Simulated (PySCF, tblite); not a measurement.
# C3H11B2NSi: geometry, infrared bands and NMR shifts

Wanted: the infrared bands and NMR shifts of C3H11B2NSi (`BN(B)C1C[SiH2]C1`), by calculation.

The runs use tblite 0.8.0 and PySCF 2.14.0, with density-fitted response routines of our own; the level of theory stands in each step. All values are computed, except where a source is named. Atoms count from 0, in the outputs and in this text.

### Step 1. The starting structure

18 atoms, charge 0, multiplicity 1; geometry from: force field or distance geometry start.

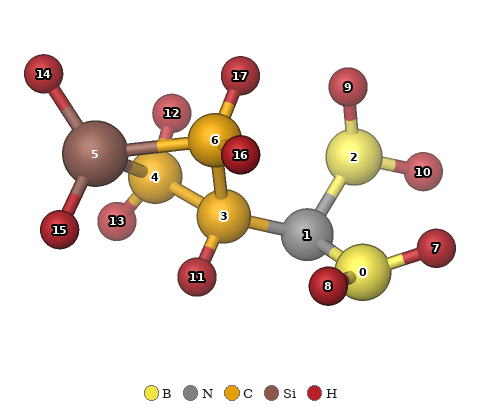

The starting geometry (boron yellow, nitrogen grey, carbon amber, silicon brown, hydrogen red), atoms numbered; sticks join atoms by distance.

### Step 2. Geometry optimisation with GFN2-xTB

What the job is given:

```
{"job": {"kind": "relax", "xc": "GFN2-xTB", "basis": "xTB"}, "charge": 0, "multiplicity": 1}
B     -2.064400     0.881400    -0.760800
N     -1.265500    -0.397700    -0.604700
B     -1.762600    -1.140000     0.613000
C      0.105100    -0.022100    -0.567800
C      1.134800    -1.100100    -0.395800
Si     2.317500     0.305500    -0.034600
C      0.633700     0.653500     0.655600
H     -3.048400     1.016700    -0.110800
H     -1.460800     1.895900    -0.927300
H     -1.354800    -0.840000     1.695900
H     -2.902900    -1.490300     0.585400
H      0.348700     0.563500    -1.484600
H      1.048100    -1.725500     0.515300
H      1.451300    -1.660300    -1.302100
H      3.365900     0.037700     0.936700
H      2.665100     1.125400    -1.175200
H      0.342600     1.735000     0.708400
H      0.437900     0.167700     1.641700
```

Command:

```bash
$ OMP_NUM_THREADS=1 python probes_run.py task.json out
```

One launch serves the whole session: the jobs run in the order shown.

The log of the run:

```text
step      E/eV     max force
  0    -519.55659    4.027
  1    -520.15689    1.881
  2    -520.49594    1.409
  3    -520.76209    1.487
  4    -520.94349    0.776
  5    -521.01930    0.757
  6    -521.08411    0.628
  7    -521.14783    0.779
  8    -521.21378    0.657
  9    -521.27545    0.662
 10    -521.34283    0.711
 11    -521.41186    0.740
 12    -521.47542    0.723
 13    -521.52722    0.572
 14    -521.56393    0.456
 15    -521.59741    0.492
 16    -521.63876    0.561
 17    -521.68307    0.571
 18    -521.72477    0.538
 19    -521.76016    0.427
 20    -521.78848    0.337
 21    -521.81031    0.336
 22    -521.82598    0.252
 23    -521.83671    0.246
 24    -521.84562    0.204
 25    -521.85308    0.373
 26    -521.86057    0.208
 27    -521.86596    0.175
 28    -521.86972    0.141
 29    -521.87268    0.144
 30    -521.87673    0.127
 31    -521.87982    0.128
 32    -521.88260    0.109
 33    -521.88513    0.139
 34    -521.88792    0.142
 35    -521.89087    0.114
 36    -521.89364    0.114
 37    -521.89584    0.098
 38    -521.89776    0.121
 39    -521.89995    0.130
 40    -521.90266    0.174
 41    -521.90558    0.168
 42    -521.90828    0.116
 43    -521.91070    0.123
 44    -521.91322    0.121
 45    -521.91622    0.159
 46    -521.91958    0.147
 47    -521.92284    0.137
 48    -521.92581    0.153
 49    -521.92883    0.145
 50    -521.93201    0.196
 51    -521.93552    0.171
 52    -521.93944    0.183
 53    -521.94380    0.205
 54    -521.94876    0.193
 55    -521.95438    0.190
 56    -521.95951    0.184
 57    -521.96392    0.137
 58    -521.96692    0.155
 59    -521.96995    0.112
 60    -521.97320    0.137
 61    -521.97591    0.142
 62    -521.97831    0.110
 63    -521.98032    0.101
 64    -521.98227    0.102
 65    -521.98395    0.170
 66    -521.98639    0.092
 67    -521.98880    0.106
 68    -521.99016    0.113
 69    -521.99200    0.105
 70    -521.99368    0.087
 71    -521.99542    0.111
 72    -521.99671    0.115
 73    -521.99826    0.119
 74    -521.99976    0.076
 75    -522.00178    0.081
 76    -522.00258    0.083
 77    -522.00418    0.073
 78    -522.00509    0.075
 79    -522.00572    0.055
 80    -522.00623    0.052
 81    -522.00694    0.069
 82    -522.00782    0.074
 83    -522.00869    0.068
 84    -522.00936    0.063
 85    -522.00985    0.050
 86    -522.01024    0.041
 87    -522.01055    0.046
 88    -522.01080    0.051
 89    -522.01102    0.046
 90    -522.01119    0.033
 91    -522.01130    0.026
 92    -522.01137    0.021
 93    -522.01142    0.017
 94    -522.01145    0.011
 95    -522.01147    0.011
 96    -522.01150    0.015
 97    -522.01153    0.018
 98    -522.01156    0.019
 99    -522.01159    0.014
100    -522.01161    0.008
```

The steps of the relaxation: (not every step is listed)

```
step  energy from step 0 (eV)  largest force (eV/Å)
   0                   0.0000                4.0267
   1                  -0.6003                1.8811
   2                  -0.9393                1.4093
   3                  -1.2055                1.4867
   4                  -1.3869                0.7763
   5                  -1.4627                0.7575
   6                  -1.5275                0.6284
   7                  -1.5912                0.7794
   8                  -1.6572                0.6569
  16                  -2.0822                0.5605
  24                  -2.2890                0.2035
  32                  -2.3260                0.1093
  40                  -2.3461                0.1735
  48                  -2.3692                0.1530
  56                  -2.4029                0.1841
  64                  -2.4257                0.1022
  72                  -2.4401                0.1146
  80                  -2.4496                0.0525
  88                  -2.4542                0.0512
  95                  -2.4549                0.0107
  96                  -2.4549                0.0153
  97                  -2.4549                0.0178
  98                  -2.4550                0.0186
  99                  -2.4550                0.0140
 100                  -2.4550                0.0079
```

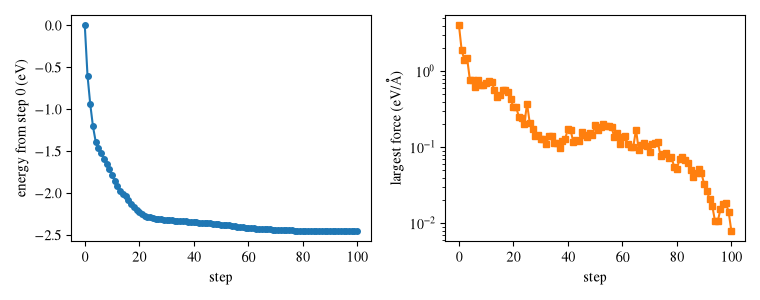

Energy and force, step by step.

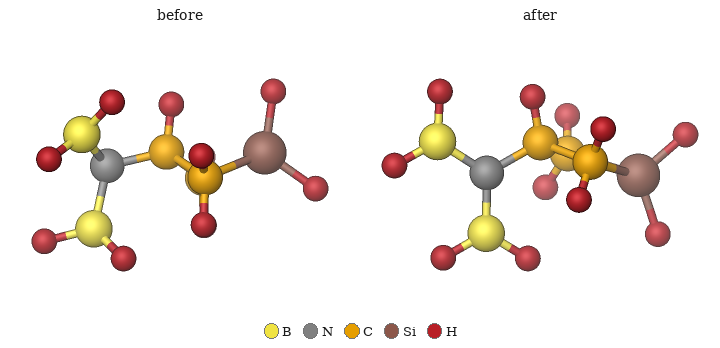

The geometry before (left) and after (right).

Distances of close pairs at the start and the end, largest changes first:

```
  bond  before (Å)  after (Å)  change (Å)
 B0–N1       1.516      1.411      -0.105
 N1–B2       1.510      1.415      -0.095
Si5–C6       1.853      1.908      +0.055
 C3–C6       1.494      1.549      +0.055
 C3–C4       1.501      1.549      +0.048
 N1–C3       1.422      1.459      +0.037
C4–Si5       1.872      1.908      +0.036
C6–H16       1.121      1.088      -0.033
```

The final coordinates are the input of the step that follows.

### Step 3. Infrared spectrum with GFN2-xTB

What the job is given:

```
{"job": {"kind": "ir", "xc": "GFN2-xTB", "basis": "xTB"}, "charge": 0, "multiplicity": 1}
B     -2.392522     0.479575    -0.797309
N     -1.277985    -0.016663    -0.088681
B     -1.414801    -0.887744     1.018409
C      0.062695     0.383876    -0.501694
C      1.007573    -0.798678    -0.830748
Si     2.327536    -0.142255     0.380685
C      0.885399     1.086516     0.607201
H     -3.469339     0.168763    -0.468293
H     -2.232075     1.199488    -1.709540
H     -0.473747    -1.275384     1.600831
H     -2.486215    -1.217613     1.348858
H     -0.029146     1.039964    -1.369806
H      0.563566    -1.753695    -0.560177
H      1.267321    -0.849827    -1.886041
H      2.663535    -0.989600     1.524320
H      3.533561     0.405773    -0.242267
H      1.072553     2.136437     0.391829
H      0.383331     1.037385     1.570767
```

The log of the run:

```text
mode    cm-1     km/mol
  1      42.0      0.32
  2      80.4      0.07
  3     235.7      0.14
  4     289.5      1.25
  5     303.1      1.61
  6     356.6      4.30
  7     393.8      0.74
  8     443.6     28.05
  9     452.6      0.03
 10     463.4      0.38
 11     516.2      0.32
 12     573.4     21.46
 13     616.0    152.85
 14     686.1     25.14
 15     729.8     94.38
 16     746.5     56.52
 17     770.0    228.31
 18     816.4     69.69
 19     852.3     41.71
 20     853.9    194.16
 21     867.1    105.76
 22     892.1     15.78
 23     935.2     20.52
 24    1006.3      1.09
 25    1019.3      1.73
 26    1069.8     14.73
 27    1120.2     14.04
 28    1170.1      5.70
 29    1185.5      0.04
 30    1198.7      2.20
 31    1204.6     21.14
 32    1265.2      6.07
 33    1293.4    126.65
 34    1313.8     88.98
 35    1387.1    266.03
 36    1466.9      6.04
 37    1470.0      0.81
 38    2257.0    440.97
 39    2268.4    230.55
 40    2607.3    267.24
 41    2613.7     21.22
 42    2656.2      8.99
 43    2668.9    333.44
 44    2953.0     26.69
 45    3000.5     12.65
 46    3005.7     85.18
 47    3016.4     17.59
 48    3018.7     15.84
```

Which atoms move in the most intense modes:

```csv
cm⁻¹,km/mol,atoms
616,152.8,"H14 45 %, H15 39 %"
770,228.3,"H14 46 %, H15 41 %"
854,194.2,"H8 35 %, H7 34 %, B0 26 %"
1387,266.0,"N1 41 %, H11 23 %, B0 13 %, B2 12 %"
2257,441.0,H15 87 %
2268,230.6,"H14 87 %, H15 10 %"
2607,267.2,"H8 68 %, H9 20 %"
2669,333.4,"H7 56 %, H10 31 %"
```

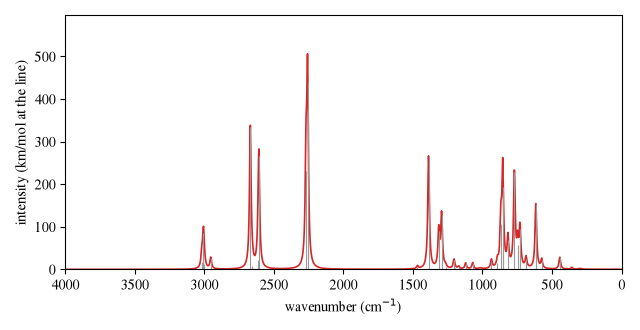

The infrared spectrum from these modes, unscaled. Lines are broadened to a width of 14 cm⁻¹ (Lorentzian).

### Step 4. NMR shieldings: PBE0/pcSseg-1

The job, as its differences from that of step 3:

```diff
@@ -1,2 +1,2 @@
-{"job": {"kind": "ir", "xc": "GFN2-xTB", "basis": "xTB"}, "charge": 0, "multiplicity": 1}
+{"job": {"kind": "nmr", "xc": "PBE0", "basis": "pcSseg-1"}, "charge": 0, "multiplicity": 1}
 B     -2.392522     0.479575    -0.797309
```

Level: GIAO PBE0/pcSseg-1 NMR shielding, non-relativistic, gas phase.

The log of the run:

```text
coarse grid: 14936 points
cycle   1  E = -514.3582911349  dE =  6.187e-01  |g| = 4.222e-01  |ddm| = 3.654e+00
cycle   2  E = -514.3375682986  dE =  2.072e-02  |g| = 5.114e-01  |ddm| = 8.371e-01
cycle   3  E = -514.4051528167  dE = -6.758e-02  |g| = 6.785e-02  |ddm| = 5.291e-01
cycle   4  E = -514.4060944081  dE = -9.416e-04  |g| = 3.134e-02  |ddm| = 8.390e-02
cycle   5  E = -514.4063030906  dE = -2.087e-04  |g| = 7.562e-03  |ddm| = 2.610e-02
cycle   6  E = -514.4063161475  dE = -1.306e-05  |g| = 2.168e-03  |ddm| = 8.093e-03
cycle   7  E = -514.4063172000  dE = -1.052e-06  |g| = 5.245e-04  |ddm| = 1.984e-03
final grid: 138056 points
cycle   8  E = -514.4446526868  dE = -4.578e-05  |g| = 8.048e-03  |ddm| = 3.518e-02
cycle   9  E = -514.4446365800  dE =  1.611e-05  |g| = 1.147e-02  |ddm| = 1.841e-02
cycle  10  E = -514.4446695377  dE = -3.296e-05  |g| = 1.091e-03  |ddm| = 1.086e-02
cycle  11  E = -514.4446697966  dE = -2.589e-07  |g| = 3.135e-04  |ddm| = 9.223e-04
cycle  12  E = -514.4446698173  dE = -2.066e-08  |g| = 8.794e-05  |ddm| = 3.010e-04
cycle  13  E = -514.4446698192  dE = -1.914e-09  |g| = 1.948e-05  |ddm| = 9.902e-05
cycle  14  E = -514.4446698193  dE = -8.572e-11  |g| = 5.986e-06  |ddm| = 1.982e-05
converged SCF energy = -514.4446698193

GIAO shielding tensors (ppm)
atom      isotropic    diamagn.    paramagn.     s11        s22        s33       span
  0 B       46.159     195.351    -149.192      6.736     31.034    100.706     93.969
  1 N       17.048     322.446    -305.399   -126.759    -59.446    237.349    364.108
  2 B       45.271     198.752    -153.481     -1.794     21.192    116.415    118.209
  3 C      123.768     248.181    -124.413    109.795    112.016    149.494     39.699
  4 C      160.503     252.537     -92.034    130.102    152.454    198.953     68.851
  5 Si     401.400     879.972    -478.571    350.226    425.790    428.185     77.958
  6 C      160.440     252.559     -92.118    129.918    152.386    199.017     69.100
  7 H       26.258      30.573      -4.315     24.840     26.260     27.674      2.834
  8 H       26.183      31.120      -4.937     22.844     26.470     29.235      6.390
  9 H       25.364      32.175      -6.810     20.131     26.154     29.808      9.676
 10 H       25.808      31.484      -5.676     24.372     26.228     26.823      2.451
 11 H       27.196      34.108      -6.912     24.463     25.822     31.302      6.840
 12 H       30.310      31.903      -1.593     27.631     28.618     34.681      7.050
 13 H       29.416      31.017      -1.601     26.183     27.078     34.987      8.804
 14 H       26.912      28.806      -1.894     23.835     25.026     31.875      8.040
 15 H       27.120      28.963      -1.843     24.109     25.247     32.005      7.895
 16 H       29.411      31.024      -1.613     26.177     27.085     34.972      8.796
 17 H       30.309      31.894      -1.584     27.655     28.592     34.681      7.026
```

Run time: 48 s. Hardware: 1 thread of Arm Neoverse N1, shared host; peak memory 0.82 GiB.

The references, computed at this level on geometries of the same kind, shield at (ppm): 1H TMS 31.72, 13C TMS 186.9, 29Si TMS 349.2, 15N NH3 267.7, 11B BF3·OEt2 100.1. Their shielding less the atom's gives the shift. The references are single molecules in the gas phase, so shifts against H2O, NH3, PH3, H3PO4 or CFCl3 are not on the usual liquid scales and can be off by tens of ppm. Atoms listed in one row are averaged.

```csv
atoms,environment,σ (ppm),δ (ppm),δ scaled to CDCl3
C3,sp3 CH bonded to N,123.8,63.2,59.7
"C4, C6",sp3 CH2 bonded to Si,160.5,26.5,23.9
"H7, H8, H9, H10",hydrogen on a boron bonded to N,25.90,5.81,–
H14,"hydrogen on a silicon bonded to 2 C, in a 4-membered ring",26.91,4.80,–
H15,"hydrogen on a silicon bonded to 2 C, in a 4-membered ring",27.12,4.60,–
H11,hydrogen on an sp3 CH bonded to N,27.20,4.52,4.37
"H13, H16",hydrogen on an sp3 CH2 bonded to Si,29.41,2.30,2.28
"H12, H17",hydrogen on an sp3 CH2 bonded to Si,30.31,1.41,1.43
"B0, B2","boron bonded to N, 2 H",45.7,54.4,–
N1,"nitrogen bonded to C, 2 B",17.0,250.7,–
Si5,"silicon bonded to 2 C, 2 H, in a 4-membered ring",401.4,-52.2,–
```

The scaled column applies a straight-line fit of computed shieldings to shifts measured in CDCl3 (root-mean-square error 0.16 ppm for H, 1.9 ppm for C).

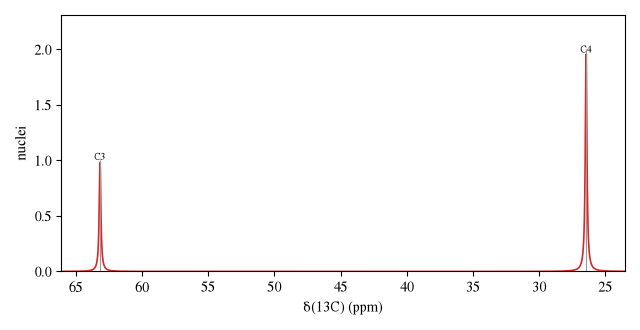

13C lines at the computed shifts, without couplings. Lines are broadened to a width of 0.15 ppm (Lorentzian).

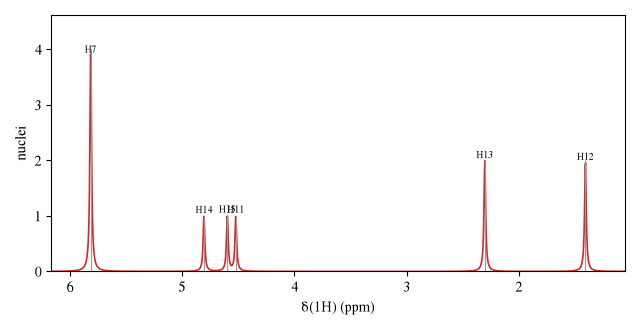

1H lines at the computed shifts, without couplings. Lines are broadened to a width of 0.02 ppm (Lorentzian).

Charges from the same density, by scheme (e):

```csv
atoms,Mulliken,IAO,Hirshfeld,ESP fit
"B0, B2",0.16,0.04,0.14,0.21
N1,-0.58,-0.26,-0.13,-0.18
C3,-0.05,0.01,0.03,0.32
"C4, C6",-0.44,-0.55,-0.17,-0.51
Si5,0.62,0.74,0.35,0.53
```

ESP fit charges:

B0 0.17; N1 -0.18; B2 0.25; C3 0.32; C4 -0.50; Si5 0.53; C6 -0.51; H7 -0.08; H8 -0.11; H9 -0.10; H10 -0.11; H11 0.05; H12 0.13; H13 0.12; H14 -0.11; H15 -0.12; H16 0.12; H17 0.14

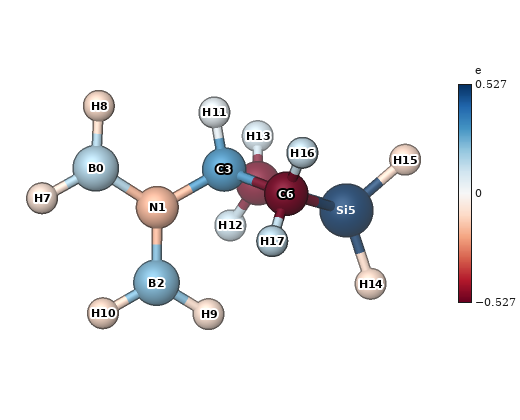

ESP fit charges, as colours on the atoms.

Mayer bond orders: B0–N1 1.20, N1–B2 1.18, N1–C3 0.87, C3–C4 0.98, C4–Si5 0.93, Si5–C6 0.93, C6–C3 0.98.

Ring of atoms C3, C4, Si5, C6: NICS(0) 1.8, NICS(1) -0.1, NICS(1)zz 4.4 ppm (means of both faces).

### Step 5. Outcome

| quantity | value |
| --- | --- |
| strongest single infrared mode (GFN2-xTB) | 2257 cm⁻¹, 441 km/mol |
| zero-point energy (GFN2-xTB) | 86.0 kcal/mol |
| 13C shifts against TMS (PBE0/pcSseg-1, means over atoms taken as alike) | 63.2, 26.5 ppm |
| 1H shifts against TMS (PBE0/pcSseg-1, means over atoms taken as alike) | 5.81, 4.80, 4.60, 4.52, 2.30, 1.41 ppm |
| 11B shifts against BF3·OEt2 (PBE0/pcSseg-1, means over atoms taken as alike) | 54.4 ppm |
| 15N shifts against NH3 (PBE0/pcSseg-1) | 250.7 ppm |
| 29Si shifts against TMS (PBE0/pcSseg-1) | -52.2 ppm |

**Reading.** Over 100 steps the energy fell by 2.455 eV; of the close pairs, B0–N1 changed most, 1.516 to 1.411 Å. All 48 modes are real, so the xTB geometry is a minimum. The strongest single mode, at 2257 cm⁻¹, moves mainly H15. Unscaled tight-binding wavenumbers are off by several per cent, some by more. Its intensities can rank the bands wrongly. C3 (sp3 CH bonded to N) lies farthest downfield among carbon, at 63.2 ppm; pulled downfield by the heteroatom. At PBE0/pcSseg-1: The widest tensor belongs to N1: span 364 ppm, with a paramagnetic part of -305 ppm.
